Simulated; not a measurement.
## Electronic structure of CH₈OSi₂ in real space

The calculation's input:

```
crystal:
  periodic: [false, false, false]
  atoms:
    - {symbol: Si, position_ang: [0.806222, -0.479143, -0.094821]}
    - {symbol: C, position_ang: [1.968200, 0.881806, 0.397172]}
    - {symbol: H, position_ang: [1.073776, -0.920542, -1.492012]}
    - {symbol: O, position_ang: [-0.735209, 0.071260, 0.007046]}
    - {symbol: Si, position_ang: [-2.313297, -0.272655, -0.227327]}
    - {symbol: H, position_ang: [0.963645, -1.656075, 0.804117]}
    - {symbol: H, position_ang: [3.004283, 0.537182, 0.338570]}
    - {symbol: H, position_ang: [1.774096, 1.206415, 1.422025]}
    - {symbol: H, position_ang: [1.857850, 1.744864, -0.263350]}
    - {symbol: H, position_ang: [-2.555377, -0.653938, -1.644237]}
    - {symbol: H, position_ang: [-3.107952, 0.936090, 0.101315]}
    - {symbol: H, position_ang: [-2.736338, -1.395163, 0.651503]}
basis:
  gaussian: {orbitals: def2-TZVPP}
hamiltonian: {xc: pbe0, dispersion: d4}
output: {orbitals: {seedname: orbitals}}
```

Run with:

```sh
dft run in.yaml --threads 4 --pin off --events-out ev --progress --plain --max-ram 9574MiB
```

The product side of a reaction path; geometry: PBE0-D4/def2-TZVP.

All numbers below come from RKS PBE0-D4/def2-TZVPP.

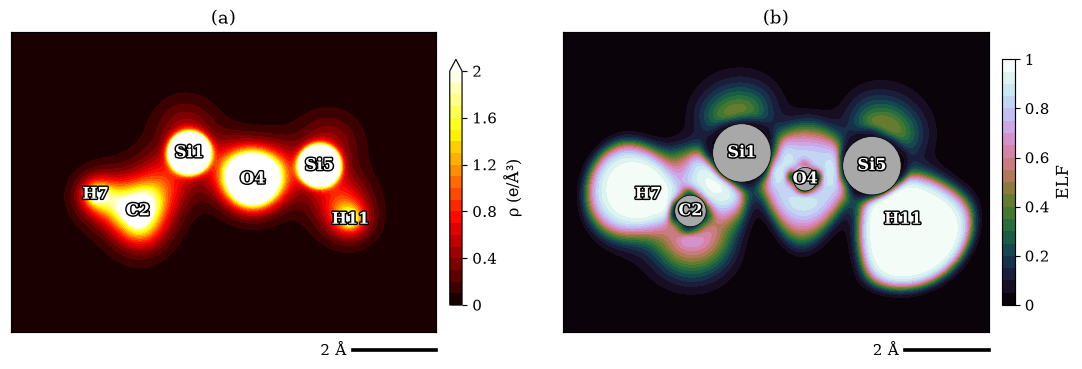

Figure 1. (a) electron density; (b) ELF on the plane of atoms C2, Si1 and O4. Grey discs cover the atomic cores in the ELF map.

Q: Interpret the plot.

A: Atoms in the plane: Si, C, O and H.
Si–O (1.63 Å): the density is about 1.2 e/Å³ at the midpoint; the ELF peaks at about 0.85 between the atoms (a polar covalent bond).
C–Si (1.86 Å): ρ is about 1 e/Å³ halfway; the ELF peaks at about 0.95 between the atoms: a shared electron pair.
C–H (1.09 Å): ρ is about 1.9 e/Å³ halfway; the ELF climbs to about 1 towards the hydrogen, as it does in any bond to H (an ordinary covalent bond to hydrogen).
Si–H (1.48 Å): ρ at the midpoint is about 0.83 e/Å³; the ELF climbs to about 1 towards the hydrogen.
The ELF also peaks beside O4, away from the bonds: lone-pair regions.

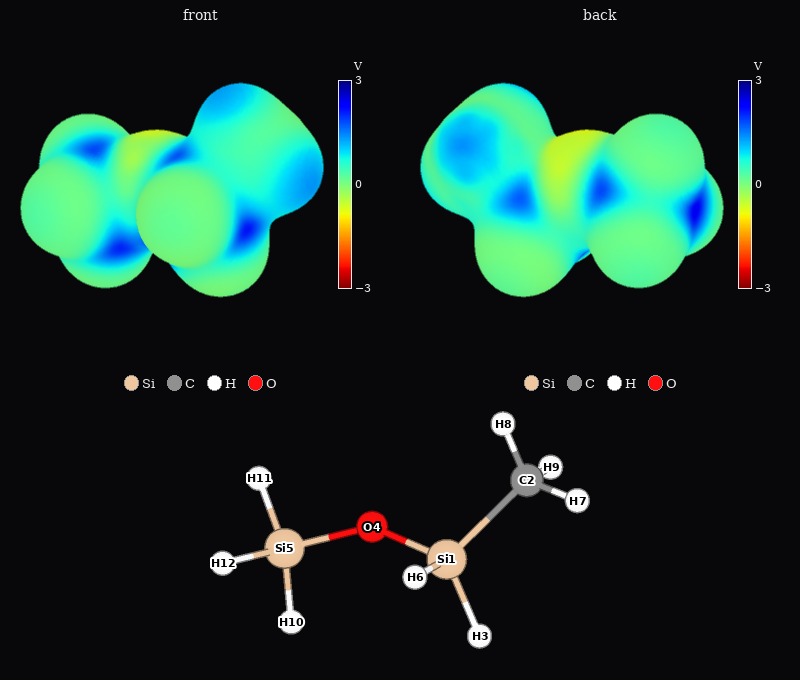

Figure 2. The molecular electrostatic potential painted on the density surface at 0.004 e/bohr³, seen from the front and from behind; red is negative and blue positive. The bare structure is drawn below in the same view.

Q: Describe the electrostatic potential map.

A: The most negative region (about −0.7 V) lies over O4, the most positive (about +2.1 V) over Si1 and Si5.

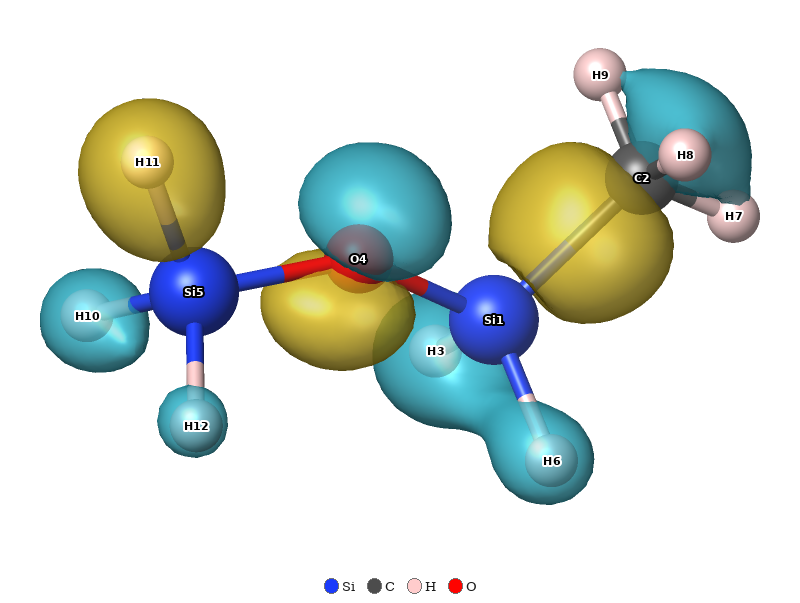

Figure 3. The HOMO−1 at ±0.15 Å⁻³ᐟ² (yellow and cyan are the two phases), seen at a tilt.

Q: Where does this orbital lie, and at what energy?

A: It lies mainly on O4 (about 25 %), C2 (about 20 %), Si1 (about 15 %), Si5 (about 10 %) and H11 (about 10 %). Its energy is −8.62 eV.

Cost: the PBE0-D4/def2-TZVPP run behind this (12 atoms in its input) took 7 s of wall time on 4 threads of AMD EPYC. The host was shared, and the program was a development build.
